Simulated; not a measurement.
## Run report: AlNH3ClF2, nudged elastic band

System: AlNH3ClF2.
Method: RHF/def2-SVP.

One setting was made poor on purpose. It belongs to a series of runs on one base structure; here: band between the two ends. Figures and captions count atoms from 1; the log counts them from 0 in places.

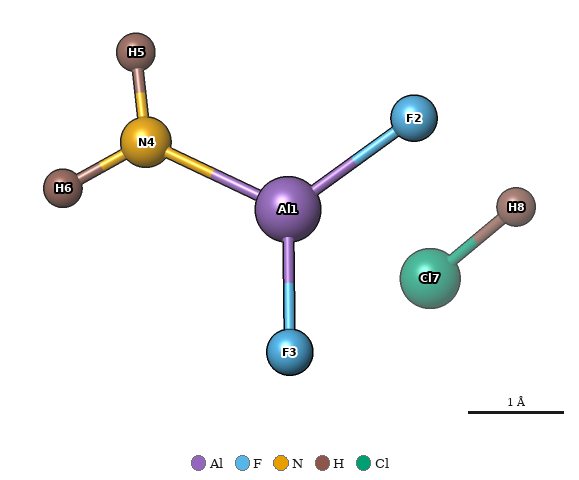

Figure 1. The starting structure (ball-and-stick view, seen at a tilt; atoms are numbered from 1 in the order of the input). Sticks mark near contacts. Bond lengths as drawn: Al–F 1.65 to 1.66 Å, Al–N 1.75 Å, Cl–H 1.28 Å and H–N 1.00 Å.

### Input
```yaml
crystal:
  periodic: [false, false, false]
  atoms:
    - { symbol: Al, position_ang: [-0.130727, 0.009927, -0.055196] }
    - { symbol: F, position_ang: [-0.097813, -0.475072, 1.529599] }
    - { symbol: F, position_ang: [1.319168, 0.252545, -0.797392] }
    - { symbol: "N", position_ang: [-1.599903, -0.161319, -0.992322] }
    - { symbol: H, position_ang: [-2.492765, -0.420056, -0.619362] }
    - { symbol: H, position_ang: [-1.67031, -0.003477, -1.978898] }
    - { symbol: Cl, position_ang: [-0.188682, 2.512006, 1.163863] }
    - { symbol: H, position_ang: [-0.056567, 1.858246, 2.25491] }
basis:
  gaussian: { orbitals: def2-SVP }
hamiltonian:
  xc: hf
neb:
  order_check: false
  images: 7
  f_tol: 0.05
  max_iterations: 60
  initial_path: linear
  final_atoms:
    - { symbol: Al, position_ang: [-0.14461655, 0.60446804, -0.18736482] }
    - { symbol: F, position_ang: [-0.20469587, 0.10635324, 1.80914164] }
    - { symbol: F, position_ang: [1.32609178, -0.10322806, -0.44580236] }
    - { symbol: "N", position_ang: [-1.58879159, -0.0517523, -0.93988443] }
    - { symbol: H, position_ang: [-1.64038025, -0.94068075, -1.39858633] }
    - { symbol: H, position_ang: [-2.46041669, 0.43309675, -1.02895421] }
    - { symbol: Cl, position_ang: [-0.11685337, 2.66166281, 0.38587255] }
    - { symbol: H, position_ang: [-0.08793647, 0.86288026, 2.31077996] }
```

Launch command:
```bash
dft run input.yaml --threads 1 --pin off --max-ram 2048MiB --backend cpu --events-out ev --progress --plain --runs-dir out
```

### Log
```
Engine: dft, aarch64-unknown-linux-gnu
Functional definition: HF
  exchange = exact_x
  correlation = 0
932 factors; integrals over basis functions are off by at most 4.9e-4 eV
mean field evaluation 1: about -26017.2530 eV, gradient 4.7e1 eV
mean field evaluation 2: about -26017.3009 eV, gradient 4.7e1 eV
mean field evaluation 4: about -26021.5022 eV, gradient 2.4e0 eV
mean field evaluation 8: about -26021.5382 eV, gradient 2.4e-1 eV
mean field -26021.53840017 eV, -956.2738981740 hartree, gradient 3.2e-5 eV, S^2 0.000000; 0 other end points of the search recorded, 0 dependent functions left out
the calculation of the forces begins
reference -26021.53840017 eV, -956.2738981740 hartree; 29, 29 occupied and 64, 64 virtual orbitals, 932 factors
935 factors; integrals over basis functions are off by at most 1.1e-3 eV
mean field evaluation 16: about -26020.6067 eV, gradient 2.4e1 eV
mean field -26021.61459138 eV, -956.2766981495 hartree, gradient 5.4e-5 eV, S^2 0.000000; 0 other end points of the search recorded, 0 dependent functions left out
[... from here on the field's lines of each further geometry are left out, up to the last ...]
NEB iter   1: max|band force component| = 2.952e1 eV/Å  barrier→ = 8.6515 eV  barrier← = 8.7277 eV  Δτ_max = 0.2000 Å  (324 SCF iters)
NEB iter   2: max|band force component| = 3.026e0 eV/Å  barrier→ = 1.8575 eV  barrier← = 1.9337 eV  Δτ_max = 0.2000 Å  (221 SCF iters)
NEB iter   3: max|band force component| = 5.093e0 eV/Å  barrier→ = 0.9765 eV  barrier← = 1.0527 eV  Δτ_max = 0.1025 Å  (221 SCF iters)
NEB iter   4: max|band force component| = 1.432e0 eV/Å  barrier→ = 0.7089 eV  barrier← = 0.7851 eV  Δτ_max = 0.1903 Å  (225 SCF iters)
NEB iter   5: max|band force component| = 3.782e0 eV/Å  barrier→ = 0.7836 eV  barrier← = 0.8597 eV  Δτ_max = 0.1005 Å  (225 SCF iters)
NEB iter   6: max|band force component| = 8.196e-1 eV/Å  barrier→ = 0.6381 eV  barrier← = 0.7143 eV  CI = image 4  Δτ_max = 0.1915 Å  (225 SCF iters)
NEB iter   7: max|band force component| = 2.326e0 eV/Å  barrier→ = 0.8188 eV  barrier← = 0.8950 eV  CI = image 4  Δτ_max = 0.0808 Å  (221 SCF iters)
NEB iter   8: max|band force component| = 4.881e-1 eV/Å  barrier→ = 0.7304 eV  barrier← = 0.8066 eV  CI = image 4  Δτ_max = 0.0769 Å  (226 SCF iters)
NEB iter   9: max|band force component| = 2.209e-1 eV/Å  barrier→ = 0.7444 eV  barrier← = 0.8206 eV  CI = image 4  Δτ_max = 0.0276 Å  (222 SCF iters)
NEB iter  10: max|band force component| = 8.549e-2 eV/Å  barrier→ = 0.7417 eV  barrier← = 0.8178 eV  CI = image 4  Δτ_max = 0.0382 Å  (202 SCF iters)
NEB iter  11: max|band force component| = 1.901e-1 eV/Å  barrier→ = 0.7397 eV  barrier← = 0.8159 eV  CI = image 4  Δτ_max = 0.0191 Å  (217 SCF iters)
NEB iter  12: max|band force component| = 7.612e-2 eV/Å  barrier→ = 0.7380 eV  barrier← = 0.8142 eV  CI = image 4  Δτ_max = 0.0382 Å  (194 SCF iters)
NEB iter  13: max|band force component| = 7.351e-2 eV/Å  barrier→ = 0.7344 eV  barrier← = 0.8106 eV  CI = image 4  Δτ_max = 0.0382 Å  (222 SCF iters)
NEB iter  14: max|band force component| = 7.223e-2 eV/Å  barrier→ = 0.7303 eV  barrier← = 0.8065 eV  CI = image 4  Δτ_max = 0.0382 Å  (215 SCF iters)
NEB iter  15: max|band force component| = 7.271e-2 eV/Å  barrier→ = 0.7260 eV  barrier← = 0.8022 eV  CI = image 4  Δτ_max = 0.0382 Å  (224 SCF iters)
NEB iter  16: max|band force component| = 7.752e-2 eV/Å  barrier→ = 0.7213 eV  barrier← = 0.7975 eV  CI = image 4  Δτ_max = 0.0382 Å  (216 SCF iters)
NEB iter  17: max|band force component| = 1.442e-1 eV/Å  barrier→ = 0.7163 eV  barrier← = 0.7925 eV  CI = image 4  Δτ_max = 0.0191 Å  (224 SCF iters)
NEB iter  18: max|band force component| = 9.700e-2 eV/Å  barrier→ = 0.7137 eV  barrier← = 0.7899 eV  CI = image 4  Δτ_max = 0.0191 Å  (194 SCF iters)
NEB iter  19: max|band force component| = 9.326e-2 eV/Å  barrier→ = 0.7111 eV  barrier← = 0.7873 eV  CI = image 4  Δτ_max = 0.0382 Å  (189 SCF iters)
NEB iter  20: max|band force component| = 1.012e-1 eV/Å  barrier→ = 0.7058 eV  barrier← = 0.7820 eV  CI = image 4  Δτ_max = 0.0762 Å  (223 SCF iters)
NEB iter  21: max|band force component| = 1.257e-1 eV/Å  barrier→ = 0.6951 eV  barrier← = 0.7713 eV  CI = image 4  Δτ_max = 0.0762 Å  (225 SCF iters)
NEB iter  22: max|band force component| = 1.567e-1 eV/Å  barrier→ = 0.6848 eV  barrier← = 0.7610 eV  CI = image 4  Δτ_max = 0.0763 Å  (226 SCF iters)
NEB iter  23: max|band force component| = 1.879e-1 eV/Å  barrier→ = 0.6756 eV  barrier← = 0.7518 eV  CI = image 4  Δτ_max = 0.0762 Å  (226 SCF iters)
NEB iter  24: max|band force component| = 2.623e-1 eV/Å  barrier→ = 0.6680 eV  barrier← = 0.7442 eV  CI = image 4  Δτ_max = 0.0382 Å  (226 SCF iters)
NEB iter  25: max|band force component| = 3.352e-1 eV/Å  barrier→ = 0.6645 eV  barrier← = 0.7406 eV  CI = image 4  Δτ_max = 0.0192 Å  (223 SCF iters)
NEB iter  26: max|band force component| = 2.131e-1 eV/Å  barrier→ = 0.6626 eV  barrier← = 0.7388 eV  CI = image 4  Δτ_max = 0.0385 Å  (225 SCF iters)
NEB iter  27: max|band force component| = 1.942e-1 eV/Å  barrier→ = 0.6588 eV  barrier← = 0.7350 eV  CI = image 4  Δτ_max = 0.0785 Å  (230 SCF iters)
NEB iter  28: max|band force component| = 5.765e-1 eV/Å  barrier→ = 0.6519 eV  barrier← = 0.7281 eV  CI = image 4  Δτ_max = 0.0392 Å  (225 SCF iters)
NEB iter  29: max|band force component| = 1.487e-1 eV/Å  barrier→ = 0.6487 eV  barrier← = 0.7249 eV  CI = image 4  Δτ_max = 0.0770 Å  (220 SCF iters)
NEB iter  30: max|band force component| = 1.240e-1 eV/Å  barrier→ = 0.6432 eV  barrier← = 0.7194 eV  CI = image 4  Δτ_max = 0.0766 Å  (226 SCF iters)
NEB iter  31: max|band force component| = 3.453e-1 eV/Å  barrier→ = 0.6392 eV  barrier← = 0.7154 eV  CI = image 4  Δτ_max = 0.0382 Å  (224 SCF iters)
NEB iter  32: max|band force component| = 1.377e-1 eV/Å  barrier→ = 0.6379 eV  barrier← = 0.7141 eV  CI = image 4  Δτ_max = 0.0762 Å  (223 SCF iters)
NEB iter  33: max|band force component| = 1.198e-1 eV/Å  barrier→ = 0.6370 eV  barrier← = 0.7132 eV  CI = image 4  Δτ_max = 0.0695 Å  (220 SCF iters)
NEB iter  34: max|band force component| = 2.313e-1 eV/Å  barrier→ = 0.6368 eV  barrier← = 0.7129 eV  CI = image 4  Δτ_max = 0.0351 Å  (223 SCF iters)
NEB iter  35: max|band force component| = 2.424e-1 eV/Å  barrier→ = 0.6367 eV  barrier← = 0.7129 eV  CI = image 4  Δτ_max = 0.0174 Å  (200 SCF iters)
NEB iter  36: max|band force component| = 1.021e-1 eV/Å  barrier→ = 0.6366 eV  barrier← = 0.7128 eV  CI = image 4  Δτ_max = 0.0348 Å  (183 SCF iters)
NEB iter  37: max|band force component| = 8.543e-2 eV/Å  barrier→ = 0.6366 eV  barrier← = 0.7128 eV  CI = image 4  Δτ_max = 0.0347 Å  (197 SCF iters)
NEB iter  38: max|band force component| = 7.461e-2 eV/Å  barrier→ = 0.6366 eV  barrier← = 0.7128 eV  CI = image 4  Δτ_max = 0.0347 Å  (197 SCF iters)
NEB iter  39: max|band force component| = 7.755e-2 eV/Å  barrier→ = 0.6366 eV  barrier← = 0.7128 eV  CI = image 4  Δτ_max = 0.0174 Å  (184 SCF iters)
NEB iter  40: max|band force component| = 6.579e-2 eV/Å  barrier→ = 0.6366 eV  barrier← = 0.7128 eV  CI = image 4  Δτ_max = 0.0174 Å  (174 SCF iters)
NEB iter  41: max|band force component| = 6.310e-2 eV/Å  barrier→ = 0.6366 eV  barrier← = 0.7128 eV  CI = image 4  Δτ_max = 0.0347 Å  (154 SCF iters)
NEB iter  42: max|band force component| = 2.407e-1 eV/Å  barrier→ = 0.6366 eV  barrier← = 0.7128 eV  CI = image 4  Δτ_max = 0.0175 Å  (172 SCF iters)
the calculation of the forces begins
reference -26021.59363108 eV, -956.2759278726 hartree; 29, 29 occupied and 64, 64 virtual orbitals, 934 factors
934 factors; integrals over basis functions are off by at most 1.2e-3 eV
mean field evaluation 2144: about -26020.9018 eV, gradient 2.8e-3 eV
mean field -26020.90181847 eV, -956.2505042281 hartree, gradient 1.4e-5 eV, S^2 0.000000; 1 other end points of the search recorded, 0 dependent functions left out
the calculation of the forces begins
reference -26020.90181847 eV, -956.2505042281 hartree; 29, 29 occupied and 64, 64 virtual orbitals, 934 factors
NEB iter  43: max|band force component| = 4.980e-2 eV/Å  barrier→ = 0.6366 eV  barrier← = 0.7128 eV  CI = image 4  Δτ_max = 0.0000 Å  (410 SCF iters)
```

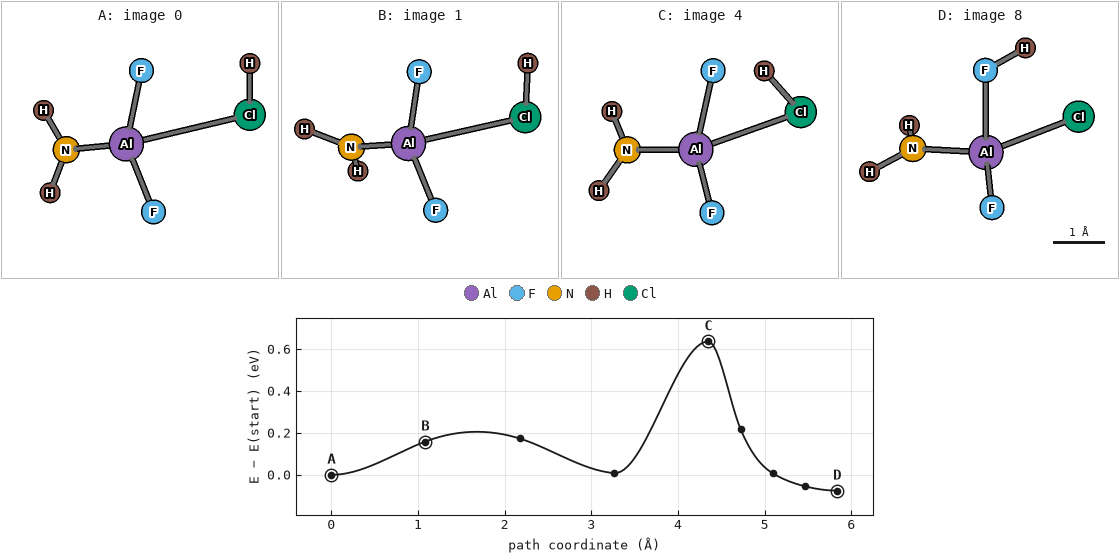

Figure 2. Images of the last band (counted from 0; ball-and-stick, seen at a tilt) above the energy along the path; the line is a cubic interpolation that uses the forces. The highest image is number 4, 0.637 eV above the start and 0.713 eV above the end (the climbing image); the end lies 0.076 eV below the start. A further maximum stands at image 2, 0.173 eV from the start, so the path isn't one elementary step. The path is 5.84 Å long. The band converged in 43 iterations.

```
Total energy: -26020.90181847 eV, -956.2505042281 hartree
Atom 0 at    -0.148096     0.278162     0.013959 Å, force    -0.000065    -0.000005    -0.000001 eV/Å
Atom 1 at    -0.290287     0.334953     1.798769 Å, force     0.000048    -0.000107     0.000014 eV/Å
Atom 2 at     1.354182    -0.214824    -0.442440 Å, force     0.000020    -0.000003     0.000044 eV/Å
Atom 3 at    -1.589823    -0.210656    -0.849040 Å, force     0.000100    -0.000040    -0.000093 eV/Å
Atom 4 at    -1.575117    -0.687692    -1.729879 Å, force    -0.000068    -0.000013     0.000024 eV/Å
Atom 5 at    -2.535287    -0.029672    -0.573731 Å, force    -0.000006     0.000066     0.000021 eV/Å
Atom 6 at     0.017003     2.578968     0.611530 Å, force    -0.000050    -0.000022     0.000037 eV/Å
Atom 7 at    -0.150173     1.523561     1.676035 Å, force     0.000022     0.000125    -0.000045 eV/Å
Dipole moment:    -0.512652     0.035508     0.008043 e Å
this run last wrote the band of iteration 43 to [file]
```

### The last band as extended XYZ (Å, eV, eV/Å)
```
8
Properties=species:S:1:pos:R:3:forces:R:3 image=0 energy=-26021.53840
Al   -0.1307    0.0099   -0.0552   -0.0029  -0.0110   0.0245
F    -0.0978   -0.4751    1.5296    0.0015  -0.0005  -0.0027
F     1.3192    0.2525   -0.7974   -0.0040   0.0059  -0.0069
N    -1.5999   -0.1613   -0.9923   -0.0115   0.0115  -0.0140
H    -2.4928   -0.4201   -0.6194    0.0139   0.0008  -0.0079
H    -1.6703   -0.0035   -1.9789   -0.0005  -0.0080   0.0086
Cl   -0.1887    2.5120    1.1639    0.0038  -0.0100   0.0164
H    -0.0566    1.8582    2.2549   -0.0002   0.0113  -0.0181
8
Properties=species:S:1:pos:R:3:forces:R:3 image=1 energy=-26021.38008
Al   -0.1216   -0.0141    0.0077   -0.0109   0.0015   0.0068
F    -0.1005   -0.4811    1.6001    0.0076  -0.0278  -0.0157
F     1.3763    0.0835   -0.6775    0.0006   0.0527  -0.0194
N    -1.6160   -0.1252   -0.9164    0.0027  -0.0354   0.0134
H    -2.1986   -0.9393   -0.9273   -0.0874  -0.0013   0.0867
H    -1.9667    0.5409   -1.5752    0.0856   0.0012  -0.0991
Cl   -0.1560    2.4956    0.9048    0.0058   0.0298   0.0237
H    -0.1344    2.0126    2.0890   -0.0039  -0.0206   0.0036
8
Properties=species:S:1:pos:R:3:forces:R:3 image=2 energy=-26021.36534
Al   -0.1267   -0.0419    0.0574   -0.0115   0.0010  -0.0080
F    -0.1102   -0.2802    1.7028   -0.0031   0.0221   0.0140
F     1.3736   -0.1608   -0.6195   -0.0033  -0.0398   0.0099
N    -1.5898   -0.1561   -0.9161    0.0164   0.0084   0.0133
H    -1.8226   -0.9292   -1.5075    0.0522   0.0034  -0.0975
H    -2.3369    0.5090   -0.9297   -0.0586  -0.0073   0.0877
Cl   -0.1917    2.5296    0.7566    0.0038  -0.0016  -0.0114
H    -0.1133    2.1025    1.9611    0.0040   0.0138  -0.0079
8
Properties=species:S:1:pos:R:3:forces:R:3 image=3 energy=-26021.53051
Al   -0.1911   -0.0766    0.1013   -0.0083   0.0082  -0.0107
F    -0.3044   -0.1603    1.7520   -0.0059   0.0148   0.0080
F     1.3157   -0.2217   -0.5485   -0.0020  -0.0030   0.0104
N    -1.6061   -0.2657   -0.9138    0.0193   0.0057   0.0222
H    -1.5780   -0.4861   -1.8902   -0.0034   0.0409  -0.0102
H    -2.5541   -0.1656   -0.6083   -0.0158  -0.0506  -0.0003
Cl   -0.0274    2.6459    0.6916    0.0199   0.0001  -0.0171
H     0.0280    2.3028    1.9212   -0.0037  -0.0161  -0.0024
8
Properties=species:S:1:pos:R:3:forces:R:3 image=4 energy=-26020.90182
Al   -0.1481    0.2782    0.0140   -0.0001   0.0000   0.0000
F    -0.2903    0.3350    1.7988    0.0000  -0.0001   0.0000
F     1.3542   -0.2148   -0.4424    0.0000   0.0000   0.0000
N    -1.5898   -0.2107   -0.8490    0.0001   0.0000  -0.0001
H    -1.5751   -0.6877   -1.7299   -0.0001   0.0000   0.0000
H    -2.5353   -0.0297   -0.5737    0.0000   0.0001   0.0000
Cl    0.0170    2.5790    0.6115   -0.0001   0.0000   0.0000
H    -0.1502    1.5236    1.6760    0.0000   0.0001   0.0000
8
Properties=species:S:1:pos:R:3:forces:R:3 image=5 energy=-26021.32053
Al   -0.1356    0.4328   -0.0925    0.0281   0.4154  -0.2875
F    -0.2557    0.4026    1.8382    0.0094   0.1316   0.1274
F     1.3513   -0.1815   -0.4531   -0.0247  -0.0188   0.0494
N    -1.5855   -0.2363   -0.8202    0.0127   0.0104   0.0200
H    -1.5752   -0.7482   -1.6821    0.0114  -0.0700   0.0638
H    -2.5316   -0.0624   -0.5425    0.0082   0.0441  -0.0144
Cl   -0.0194    2.6085    0.4116    0.0074   0.0329  -0.4946
H    -0.1659    1.3572    1.8458   -0.0525  -0.5457   0.5358
8
Properties=species:S:1:pos:R:3:forces:R:3 image=6 energy=-26021.53152
Al   -0.1417    0.5428   -0.1795   -0.0026   0.0733  -0.0587
F    -0.2141    0.3705    1.8316    0.0073  -0.0350   0.0001
F     1.3429   -0.1130   -0.4835   -0.0106   0.0154   0.0014
N    -1.5822   -0.2347   -0.8162    0.0006   0.0212  -0.0112
H    -1.5630   -0.8824   -1.5803    0.0090  -0.0779   0.0604
H    -2.5306   -0.0340   -0.5664   -0.0016   0.0581  -0.0438
Cl   -0.0908    2.6628    0.2388   -0.0171   0.0289  -0.1160
H    -0.1380    1.2610    2.0609    0.0149  -0.0841   0.1678
8
Properties=species:S:1:pos:R:3:forces:R:3 image=7 energy=-26021.59363
Al   -0.1607    0.5937   -0.2176   -0.0042   0.0133  -0.0092
F    -0.1469    0.3554    1.8170    0.0128  -0.0112  -0.0027
F     1.3322   -0.0519   -0.5074   -0.0036   0.0101  -0.0013
N    -1.5883   -0.2329   -0.8190   -0.0018   0.0074  -0.0063
H    -1.5543   -1.0542   -1.3915    0.0022  -0.0410   0.0477
H    -2.5374    0.0628   -0.7023   -0.0020   0.0388  -0.0479
Cl   -0.1921    2.7034    0.1519   -0.0196   0.0090  -0.0173
H    -0.0702    1.1966    2.1740    0.0163  -0.0265   0.0369
8
Properties=species:S:1:pos:R:3:forces:R:3 image=8 energy=-26021.61459
Al   -0.1757    0.6166   -0.2319   -0.0008   0.0010   0.0039
F    -0.0780    0.3269    1.8038   -0.0032  -0.0034  -0.0063
F     1.3364    0.0128   -0.5141    0.0032   0.0013  -0.0031
N    -1.5943   -0.2346   -0.8198   -0.0049   0.0123  -0.0014
H    -1.5906   -1.1679   -1.1836    0.0020   0.0012   0.0050
H    -2.5100    0.1627   -0.8996   -0.0010  -0.0085  -0.0052
Cl   -0.3028    2.7174    0.1312    0.0010  -0.0082  -0.0028
H    -0.0025    1.1389    2.2192    0.0038   0.0043   0.0099
```

### Summary

- outcome: converged
- highest image above the start: 0.637 eV
- highest image above the end: 0.713 eV
- hardware: 1 thread of Arm Neoverse V2, 24 GiB of memory available, shared host
- wall time: 6.4 min
- peak memory: 0.19 GiB

### Notes

A deliberately poor setting: straight start. Whether the highest image is a saddle point, and of what order, was not checked.
